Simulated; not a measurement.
## Electronic structure of CH₆AlFO in real space

Input file:

```
crystal:
  periodic: [false, false, false]
  atoms:
    - {symbol: Al, position_ang: [-0.478995, -0.021429, -0.178111]}
    - {symbol: H, position_ang: [-0.478459, 1.686293, -0.635197]}
    - {symbol: C, position_ang: [0.378337, -0.432796, 1.502230]}
    - {symbol: F, position_ang: [-1.942363, -0.676341, -0.604249]}
    - {symbol: H, position_ang: [0.082439, 1.168244, -1.391948]}
    - {symbol: O, position_ang: [0.565872, 0.090023, -1.703806]}
    - {symbol: H, position_ang: [1.334599, 0.087355, 1.603824]}
    - {symbol: H, position_ang: [-0.248362, -0.148831, 2.351916]}
    - {symbol: H, position_ang: [0.573091, -1.506246, 1.589259]}
    - {symbol: H, position_ang: [0.213740, -0.246273, -2.533916]}
basis:
  gaussian: {orbitals: def2-TZVPP}
hamiltonian: {xc: pbe0, dispersion: d4}
output: {orbitals: {seedname: orbitals}}
```

Command:

```sh
dft run in.yaml --threads 4 --pin off --events-out ev --progress --plain --max-ram 9574MiB
```

A transition-state structure; geometry: PBE0-D4/def2-TZVP.

All numbers below come from RKS PBE0-D4/def2-TZVPP.

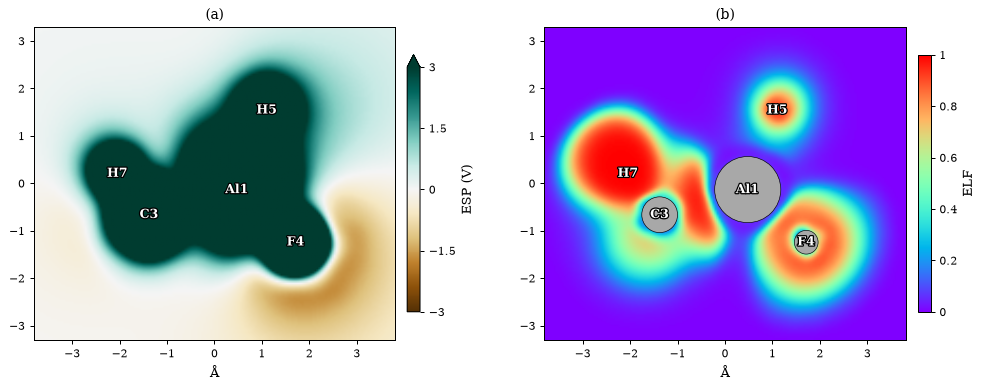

Figure 1. (a) electrostatic potential; (b) electron localisation function on the plane of atoms C3, Al1 and F4. Grey discs cover the atomic cores in the ELF map.

**Interpret the plot.**

The section cuts through Al, C, F and H sites. Al–F (1.66 Å): the ELF peaks at about 0.85 in the valence shell of F, 0.6 Å from its nucleus, and is about 0.35 at the midpoint. C–Al (1.93 Å): the ELF peaks at about 0.95 between the atoms: a shared but strongly polarised pair. C–H (1.09 Å): the ELF climbs to about 1 towards the hydrogen, as it does in any bond to H (a covalent bond by its length). Al–H (1.79 Å): the ELF climbs to about 0.90 towards the hydrogen. The ELF also peaks beside F4, away from the bonds: lone-pair regions. In this plane, outside the dense part of the molecule, the potential is most negative (−1.7 V) near F4.

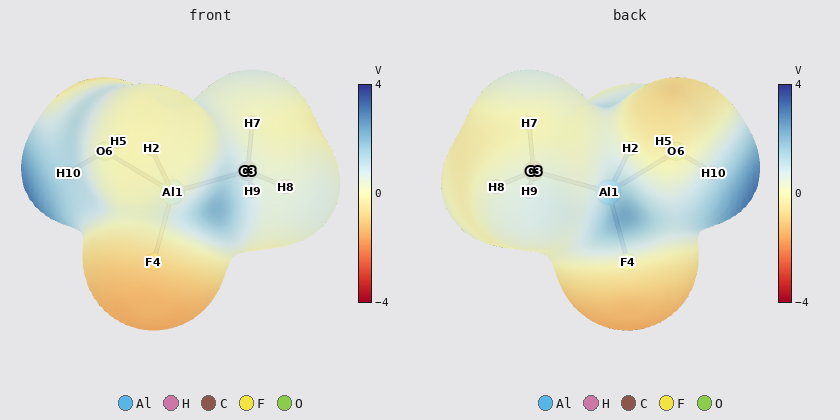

Figure 2. The electrostatic potential painted on the density surface at 0.002 e/bohr³, seen from the front and from behind; the colour scale runs from red (negative) to blue (positive).

**Where is the surface potential most negative and most positive?**

The most negative region (about −1.5 V) lies over F4, the most positive (about +3.0 V) over H10.

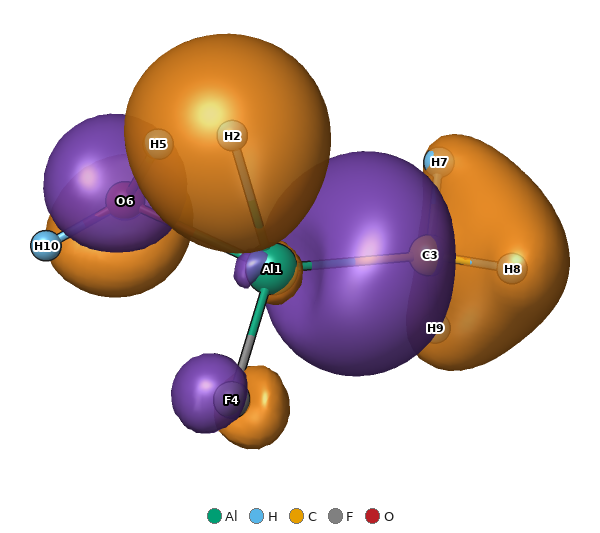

Figure 3. The HOMO at ±0.1 Å⁻³ᐟ² (orange and purple are the two phases), seen at a tilt.

**Describe this orbital and give its energy.**

By Hirshfeld shares it lies mainly on C3 (about 30 %), H2 (about 20 %), O6 (about 15 %) and Al1 (about 15 %). Its energy is −8.16 eV.

Cost: a run of the PBE0-D4/def2-TZVPP calculation behind this (10 atoms in its input) took 1.4 s on 4 threads of Intel Xeon Platinum 8488C. The host was shared with other jobs. The program was a development build.
